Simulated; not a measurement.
LuTl2N3

Input file:

```
crystal:
  lattice:
    - [2.8677002947, -5.5680796582, 0.0]
    - [2.8677002947, 5.5680796582, 0.0]
    - [0.0, 0.0, 3.4186161982]
  atoms:
    - { symbol: Lu, position: [0.5, 0.5, 0.0] }
    - { symbol: Tl, position: [0.0, 0.5, 0.5] }
    - { symbol: Tl, position: [0.5, 0.0, 0.5] }
    - { symbol: "N", position: [0.307, 0.693, 0.0] }
    - { symbol: "N", position: [0.693, 0.307, 0.0] }
    - { symbol: "N", position: [0.0, 0.0, 0.5] }
kpoints:
  mp_grid: { grid: [6, 6, 8] }
  band_path:
    path:
      - [0.0, 0.0, 0.0]
      - [-0.5, 0.5, 0.0]
      - [-0.3163126908, 0.6836873092, 0.0]
      - [0.3163126908, 0.3163126908, 0.0]
      - [0.0, 0.0, 0.5]
      - [0.3163126908, 0.3163126908, 0.5]
      - [-0.3163126908, 0.6836873092, 0.5]
      - [-0.5, 0.5, 0.5]
      - [0.0, 0.5, 0.0]
    npoints: 1
hamiltonian:
  xc: r2scan
  dispersion: rvv10
scf:
  occupations: { method: fermi_dirac, width: 0.03 }
  n_extra_bands: 5
output:
  forces: true
  stress: true
  eigenvalues: true
  write_density: true
  write_potential: true
  elf: true
  volumetric_format: npy
```

Command:

```sh
dft run input.yaml --threads 2 --pin off --max-ram 29491MiB --backend cpu --events-out ev --progress --plain --runs-dir out
```

Below, planes, directions and counts refer to the conventional cell (a = 5.74 Å, b = 11.14 Å, c = 3.42 Å, α = 90.00°, β = 90.00°, γ = 90.00°).

Space group Cmmm; a cell that goes back to a database of computed crystals (as listed there, or changed since), not necessarily the ambient phase; started from the CeAl2Cu3-65 prototype, which need not be the ambient phase.

All numbers below come from DFT, r2SCAN+rVV10, plane waves, PAW.

The density is the valence pseudo-density of a PAW calculation; it isn't the true density close to the nuclei.

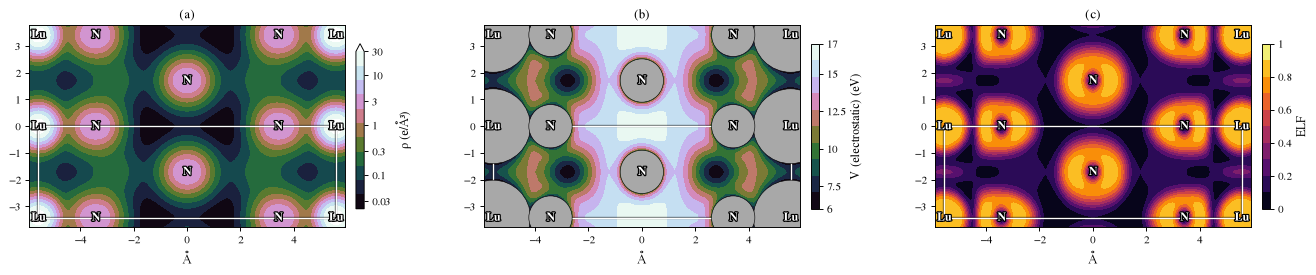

Figure 1. (a) valence pseudo-density; (b) electrostatic potential (local pseudopotential plus Hartree) felt by an electron; (c) ELF on the (100) plane of the conventional cell. Grey discs cover the atomic cores in the potential map.

Question: Describe what can be read from this map.

Answer: The plane passes through Lu and N nuclei. Lu–N (2.15 Å): the density is about 0.67 e/Å³ at the midpoint; the ELF peaks at about 0.90 in the valence shell of N, 0.6 Å from its nucleus, and drops to about 0.20 between the two atoms: no shared electron pair shows on this line. Between the atoms the lowest density in this plane is 0.02 e/Å³. The features right at Lu lie inside the PAW spheres, where the map follows smoothed inner orbitals and isn't to be read closely. Outside the cores the potential energy rises away from the atoms and is highest about 1.7 Å from the nearest atoms; its zero is arbitrary.

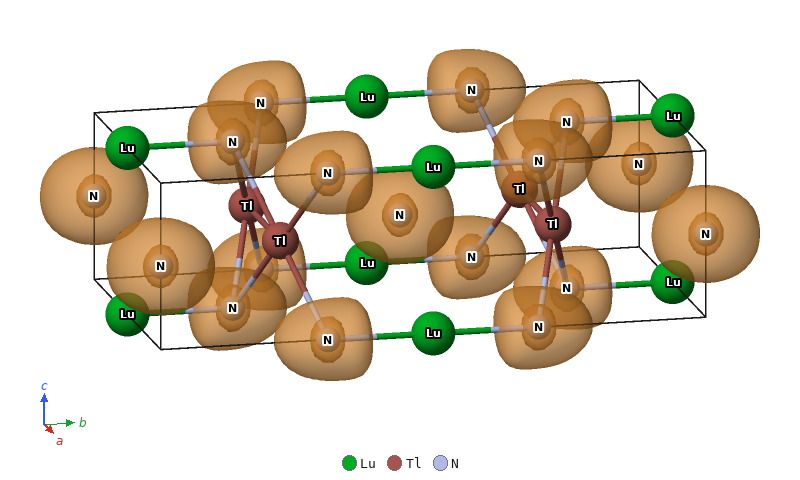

Figure 2. Isosurface of the electron localisation function at 0.65 (orange), seen slightly off an axis. Only the valence region is drawn (cores and ρ < 0.01 e/Å³ removed). Sticks mark near contacts.

Question: Describe the localisation domains.

Answer: The surface consists of six regions wrapped around N (the valence shell of each), counted in one cell of 12 atoms. Regions shared between cells count once.


 Tl–N (2.32 Å): the ELF peaks at about 0.80 in the valence shell of N, 0.6 Å from its nucleus, and drops to about 0.20 between the two atoms (no localised pair shows between them).

Run time: the r2SCAN+rVV10 single point behind this (6 atoms in its input) took 28 s of wall time on 2 threads of AMD EPYC 7R13 (Zen 3), with a peak memory of 1.1 GiB. The host was shared, so the time is rough. The program was a development build.
